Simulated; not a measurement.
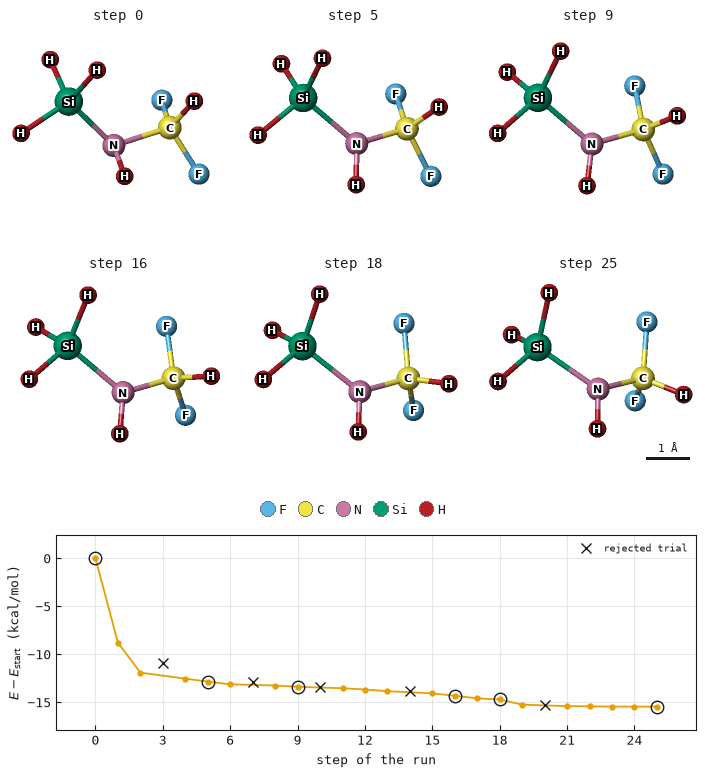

Frames of a relaxation of CH5F2NSi, marked on the history of the run. The picture is a ball-and-stick view, seen from a free direction.

The run was meant to prepare an end point of a later path (hydrogen shift) calculation, from a guessed geometry; whether the relaxed structure still is that end point isn't judged here.

Computed with RKS PBE0-D4/def2-SVP.

Input file:
```yaml
crystal:
  periodic: [false, false, false]
  atoms:
    - { symbol: F, position_ang: [-1.3554, -2.0748, -0.2302] }
    - { symbol: C, position_ang: [-0.7586, -1.0351, 0.4041] }
    - { symbol: F, position_ang: [0.0348, -1.6183, 1.2896] }
    - { symbol: "N", position_ang: [0.092, -0.3098, -0.5739] }
    - { symbol: Si, position_ang: [0.8685, 1.0793, -0.2125] }
    - { symbol: H, position_ang: [-1.4987, -0.4071, 0.9282] }
    - { symbol: H, position_ang: [-0.5624, -0.1606, -1.3611] }
    - { symbol: H, position_ang: [1.8879, 0.8218, 0.8644] }
    - { symbol: H, position_ang: [-0.1375, 2.0835, 0.3057] }
    - { symbol: H, position_ang: [1.5124, 1.57, -1.4115] }
basis:
  gaussian: { orbitals: def2-SVP }
hamiltonian:
  xc: pbe0
  dispersion: d4
relax:
  f_tol: 0.02
  max_steps: 50
output:
  orbitals: {}
```

Run as
```bash
dft run input.yaml --threads 2 --pin off --max-ram 3072MiB --backend cpu --events-out ev --progress --plain --runs-dir out
```

### What happens along the run?

Over 20 accepted moves (25 points after the start) the energy falls by 15.4 kcal/mol. The largest force component goes from 4.3 to 0.0081 eV/Å. The line search rejected the trial steps at points 3, 7, 10, 14, 20 of the run, counted from 0. F3 moves most after the best rigid fit: 1.28 Å. Largest moves by element: F 1.28 Å, H 1.19 Å, N 0.57 Å, C 0.14 Å, Si 0.11 Å. Some distances before and after: N4–Si5 1.632 → 1.757 Å, C2–N4 1.485 → 1.396 Å, Si5–H10 1.447 → 1.491 Å, C2–F3 1.324 → 1.352 Å. Bond angles that change, for instance: C2–N4–H7 102.1° → 114.4°, Si5–N4–H7 110.3° → 119.2°, F1–C2–H6 111.3° → 106.7°. From step 0 to 5: H9 moves most (0.37 Å), energy −12.8 kcal/mol. From step 5 to 9: F and H atoms move most (0.32 Å), energy −0.54 kcal/mol. From step 9 to 16: F3 moves most (0.38 Å), energy −0.93 kcal/mol. From step 16 to 18: F1 moves most (0.24 Å), energy −0.39 kcal/mol. From step 18 to 25: F1 moves most (0.37 Å), energy −0.74 kcal/mol.

Timing: the PBE0-D4/def2-SVP relaxation behind this (10 atoms in its input) took 47 s of wall time on 2 threads of Intel Xeon Platinum 8488C (Sapphire Rapids), with a peak memory of 0.22 GiB. The host was shared, and the program was a development build.
